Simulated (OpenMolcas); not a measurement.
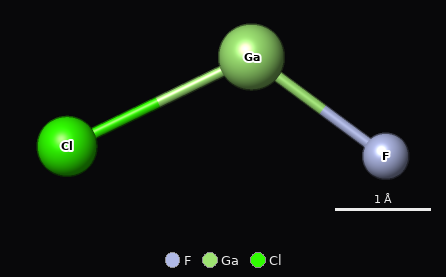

The structure as given in the input (ball-and-stick view, seen on its broad side). Sticks mark near contacts. Bond lengths as drawn: Cl–Ga 2.16 Å and F–Ga 1.76 Å.

# GaClF: excited-state calculation (part 1 of 4)

- system: GaClF, multiplicity 2, SMILES [F][Ga][Cl]
- method: CASPT2/ANO-S-VTZP (OpenMolcas 26.06)

The geometry comes from this level: PBE0-D4/def2-TZVP.

### The program's output
```
--- Start Module: gateway ---

                                              &GATEWAY

                       available to each process: 1.9 GB of memory, 1 thread

++    Symmetry information:
      ---------------------

                    Character Table for C1

                             E
                    a        1  x, y, xy, Rz, z, xz, Ry, yz, Rx, I
--

++    Basis set information:
      ----------------------

      Basis set label: F.ANO-S...4S3P2D.

      Electronic valence basis set:
      ------------------
      Associated Effective Charge   9.000000 au
      Associated Actual Charge      9.000000 au
      Nuclear Model: Point charge

      Shell  nPrim  nBasis  Cartesian Spherical Contaminant
         s      10       4        X
         p       6       3        X
         d       3       2                 X

      Basis set label: GA.ANO-S...6S5P3D.

      Electronic valence basis set:
      ------------------
      Associated Effective Charge  31.000000 au
      Associated Actual Charge     31.000000 au
      Nuclear Model: Point charge

      Shell  nPrim  nBasis  Cartesian Spherical Contaminant
         s      17       6        X
         p      15       5        X
         d       9       3                 X

      Basis set label: CL.ANO-S...5S4P2D.

      Electronic valence basis set:
      ------------------
      Associated Effective Charge  17.000000 au
      Associated Actual Charge     17.000000 au
      Nuclear Model: Point charge

      Shell  nPrim  nBasis  Cartesian Spherical Contaminant
         s      13       5        X
         p      10       4        X
         d       4       2                 X
--

++    Molecular structure info:
      -------------------------

                    ************************************************
                    **** Cartesian Coordinates / bohr, angstrom ****
                    ************************************************

     Center  Label                x              y              z                     x              y              z
        1      F1              -2.685490       0.559170      -1.426365             -1.421100       0.295900      -0.754800
        2      GA2              0.125478       1.227566       0.212027              0.066400       0.649600       0.112200
        3      CL3              2.539603      -1.909190       1.189205              1.343900      -1.010300       0.629300

                    ***************************************
                    *    InterNuclear Distances / bohr    *
                    ***************************************

               1 F1            2 GA2           3 CL3
    1 F1       0.000000
    2 GA2      3.321539        0.000000
    3 CL3      6.343154        4.077023        0.000000

                    *******************************************
                    *    InterNuclear Distances / angstrom    *
                    *******************************************

               1 F1            2 GA2           3 CL3
    1 F1       0.000000
    2 GA2      1.757683        0.000000
    3 CL3      3.356653        2.157468        0.000000
--

            Nuclear Potential Energy            237.37867900 au

--- Stop Module: gateway /rc=_RC_ALL_IS_WELL_ ---
--- Module gateway spent 2 seconds ---

--- Start Module: seward ---

                                              &SEWARD

                       available to each process: 1.9 GB of memory, 1 thread

               SEWARD will generate:
                  Multipole Moment integrals up to order  2
                  Kinetic Energy integrals
                  Nuclear Attraction integrals (point charge)
                  One-Electron Hamiltonian integrals
                  Velocity integrals
                  Orbital angular momentum around (  0.3779   0.2317   0.2368 )
                  Velocity quadrupole around (  0.3779   0.2317   0.2368 )
                  RI decomposed two-electron repulsion integrals stored Cholesky style
                   - acCD auxiliary basis
                   - CD Threshold:   1.00E-04

                   Integrals are discarded if absolute value <: 1.00E-14
                   Integral cutoff threshold is set to       <: 1.00E-16

            Nuclear Potential Energy            237.37867900 au

      Basis set specifications :
      Symmetry species         a
      Basis functions           86

--- Stop Module: seward /rc=_RC_ALL_IS_WELL_ ---
--- Module seward spent 1 second ---

--- Start Module: rasscf ---

                                              &RASSCF

                       available to each process: 1.9 GB of memory, 1 thread

      Header of the ONEINT file:
      --------------------------

      OrdInt status: non-squared

      Cartesian coordinates in angstrom:
      -----------------------------------------------------
      No.  Label        X            Y            Z
      -----------------------------------------------------
       1   F1        -1.42110000   0.29590000  -0.75480000
       2   GA2        0.06640000   0.64960000   0.11220000
       3   CL3        1.34390000  -1.01030000   0.62930000
      -----------------------------------------------------
      Nuclear repulsion energy =  237.37867900

++    Wave function specifications:
      -----------------------------

      Number of closed shell electrons          54
      Number of electrons in active shells       3
      Max number of holes in RAS1 space          0
      Max nr of electrons in RAS3 space          0
      Number of inactive orbitals               27
      Number of active orbitals                  3
      Number of secondary orbitals              56
      Spin quantum number                      0.5
      State symmetry                             1
--

++    Orbital specifications:
      -----------------------

      Symmetry species                           1
                                                 a
      Frozen orbitals                            0
      Inactive orbitals                         27
      Active orbitals                            3
      RAS1 orbitals                              0
      RAS2 orbitals                              3
      RAS3 orbitals                              0
      Secondary orbitals                        56
      Deleted orbitals                           0
      Number of basis functions                 86
--

++    CI expansion specifications:
      ----------------------------

      Number of CSFs                             8
      Number of determinants                     9
      Number of root(s) required                 3
      Root chosen for geometry opt.              3
      CI roots used                              1     2     3
      weights                                0.333 0.333 0.333
      highest root included in the CI            3
      max. size of the explicit Hamiltonian      8
--

++    Optimization specifications:
      ----------------------------

      RASSCF algorithm: LK RI/DF
      Maximum number of macro iterations       200
      Maximum number of SX iterations          100
      Threshold for RASSCF energy            1.000E-08
      Threshold for max MO rotation          1.000E-01
      Threshold for max BLB element          1.000E-04
      Level shift parameter                  5.000E-01
      Make Quasi-Newton update
--

      The MO-coefficients are taken from the file:
      step2.RasOrb
      Title: RASSCF average (pseudo-natural) orbitals

      Total molecular charge    0.00

      ************************************************************************************************************************
      *                                            Wave function control section                                             *
      ************************************************************************************************************************

                                         RASSCF iterations: Energy and convergence statistics
                                         ----------------------------------------------------

          iter iter root      energy       change     param      element    value   shift minimum  type update hh:mm:ss
 Nr of preliminary CI iterations:   1
      Total energies have been shifted. Add                -2000.00 au
        1   1    3    0  -482.22680467    0.00E+00   3.96E-06   27  29 1 -2.87E-06   0.39   0.00    SX    NO    0:00:00
        2   1    2    0  -482.22680467   -1.07E-10   3.08E-06   27  29 1 -2.23E-06   0.39   0.00    SX    NO    0:00:00
        3   1    2    0  -482.22680468   -2.64E-11   2.40E-06   27  29 1 -1.74E-06   0.39   0.00    SX    NO    0:00:00
        4   1    2    0  -482.22680468   -1.96E-11   1.86E-06   27  29 1 -1.35E-06   0.39   0.00    SX    NO    0:00:00
      Convergence after  4 iterations
        5   1    2    0  -482.22680468   -5.00E-12   1.86E-06   27  29 1 -1.05E-06   0.39   0.00    SX    NO    0:00:00

      ************************************************************************************************************************
                                                      Wave function printout:
                       occupation of active orbitals, and spin coupling of open shells (u,d: Spin up or down)
      ************************************************************************************************************************

      Note: transformation to natural orbitals
      has been made, which may change the order of the CSFs.

      printout of CI-coefficients larger than  0.05 for root  1
      energy=   -2482.323615
      conf/sym  111     Coeff  Weight
             1  2u0   0.99768 0.99537
             4  udu  -0.05323 0.00283

      printout of CI-coefficients larger than  0.05 for root  2
      energy=   -2482.187336
      conf/sym  111     Coeff  Weight
             2  u20  -0.32002 0.10241
             3  20u   0.94557 0.89410

      printout of CI-coefficients larger than  0.05 for root  3
      energy=   -2482.169464
      conf/sym  111     Coeff  Weight
             2  u20  -0.92945 0.86387
             3  20u  -0.32519 0.10575
             5  02u  -0.06808 0.00464
             7  u02   0.16045 0.02574

      Natural orbitals and occupation numbers for root  1
      sym 1:   1.998197   1.000000   0.001803

      Natural orbitals and occupation numbers for root  2
      sym 1:   1.894148   0.207146   0.898705

      Natural orbitals and occupation numbers for root  3
      sym 1:   1.115099   1.737013   0.147888

      ************************************************************************************************************************
      *                                                    Final results                                                     *
      ************************************************************************************************************************

++    Final optimization conditions:
      ------------------------------

      Average CI energy                           -2482.22680468
      RASSCF energy for state  3                  -2482.16946375
      Super-CI energy                                -0.00000000
      RASSCF energy change                           -0.00000000
      Max change in MO coefficients               1.755E-06
      Max non-diagonal density matrix element     1.862E-06
      Maximum BLB matrix element                 -1.045E-06
      (orbital pair  27,  29 in symmetry   1)
      Norm of electronic gradient            1.744E-01
--

      Final state energy(ies):
      ------------------------

::    RASSCF root number  1 Total energy:  -2482.32361457
::    RASSCF root number  2 Total energy:  -2482.18733571
::    RASSCF root number  3 Total energy:  -2482.16946375
      Von Neumann Entropy (Root   1) =  0.51042

      Mulliken population analysis for root number:  1
      -----------------------------------------------

++    Molecular charges:
      ------------------

      Mulliken charges per centre
      ---------------------------

                F1      GA2     CL3
      Total    9.6685 29.8282 17.5033

      N-E     -0.6685  1.1718 -0.5033

      Total electronic charge=   57.000000

      Total            charge=   -0.000000
--

      Expectation values of various properties for root number:  1
      -----------------------------------------------------------

++    Molecular properties:
      ---------------------

      Charge (e):
                      =   -0.0000
      Dipole Moment (debye):
      Origin of the operator (angstrom)=    0.2000    0.1226    0.1253
                   X=  4.7803E-01               Y=  3.1222E+00               Z=  6.2718E-01           Total=  3.2203E+00
      Quadrupole Moment (debye*angstrom):
      Origin of the operator (angstrom)=    0.2000    0.1226    0.1253
                  XX= -3.9613E+01              XY=  1.1524E+00              XZ= -4.5688E+00              YY= -3.2533E+01
                  YZ=  4.7923E-01              ZZ= -3.3627E+01
      In traceless form (debye*angstrom)
                  XX= -6.5334E+00              XY=  1.7286E+00              XZ= -6.8531E+00              YY=  4.0874E+00
                  YZ=  7.1884E-01              ZZ=  2.4460E+00
--

      Mulliken spin population analysis for root number:  1
      ---------------------------------------------------

++    Molecular charges:
      ------------------

      Mulliken spin population per centre
      ---------------------------

                F1      GA2     CL3
      Total    0.0200  0.8580  0.1220

      Total electronic spin=    1.000000
--

      LoProp population analysis for root number:  1
      -----------------------------------------------

++    LoProp analysis:
      ----------------

++    Static properties:
      ------------------

      LoProp Charges per center

                   F1       GA2      CL3
      Nuclear      9.0000  31.0000  17.0000
      Electronic  -9.6255 -29.9930 -17.3814

      Total       -0.6255   1.0070  -0.3814
--

      Natural Bond Order analysis for root number:  1

++    Natural Bond Order analysis
      ---------------------------
      Based on LoProp computed density
      -------------------------------------------------------------------------------------
      Atom A       Atom B       Bond Order
      -------------------------------------------------------------------------------------
      NBO located      1.000 non-bonded electrons on atom F1
      NBO located      1.002 non-bonded electrons on atom F1
      NBO located      1.016 non-bonded electrons on atom F1
      NBO located      0.993 non-bonded electrons on atom GA2
      NBO located      1.002 non-bonded electrons on atom GA2
      NBO located      0.997 non-bonded electrons on atom GA2
      NBO located      0.998 non-bonded electrons on atom GA2
      NBO located      0.998 non-bonded electrons on atom GA2
      NBO located      1.000 non-bonded electrons on atom GA2
      NBO located      0.999 non-bonded electrons on atom GA2
      NBO located      0.999 non-bonded electrons on atom GA2
      NBO located      0.999 non-bonded electrons on atom GA2
      NBO located      0.999 non-bonded electrons on atom GA2
      NBO located      1.000 non-bonded electrons on atom GA2
      NBO located      1.000 non-bonded electrons on atom GA2
      NBO located      1.000 non-bonded electrons on atom GA2
      NBO located      1.000 non-bonded electrons on atom GA2
      NBO located      0.976 non-bonded electrons on atom CL3
      NBO located      0.994 non-bonded electrons on atom CL3
      NBO located      1.000 non-bonded electrons on atom CL3
      NBO located      1.000 non-bonded electrons on atom CL3
      NBO located      1.000 non-bonded electrons on atom CL3
      NBO located      1.000 non-bonded electrons on atom CL3
      NBO located      1.000 non-bonded electrons on atom CL3
      The remaining    4.682 electrons are to be considered as diffuse
--

--

      Von Neumann Entropy (Root   2) =  0.93170

      Mulliken population analysis for root number:  2
      -----------------------------------------------
```

Cost: the OpenMolcas run behind this (3 atoms in its input) needed 13 s of wall time on one thread of Intel Xeon Platinum 8259CL (Skylake/Cascade Lake). The command was `pymolcas step11.inp > step11.log`. The host was shared with other jobs.
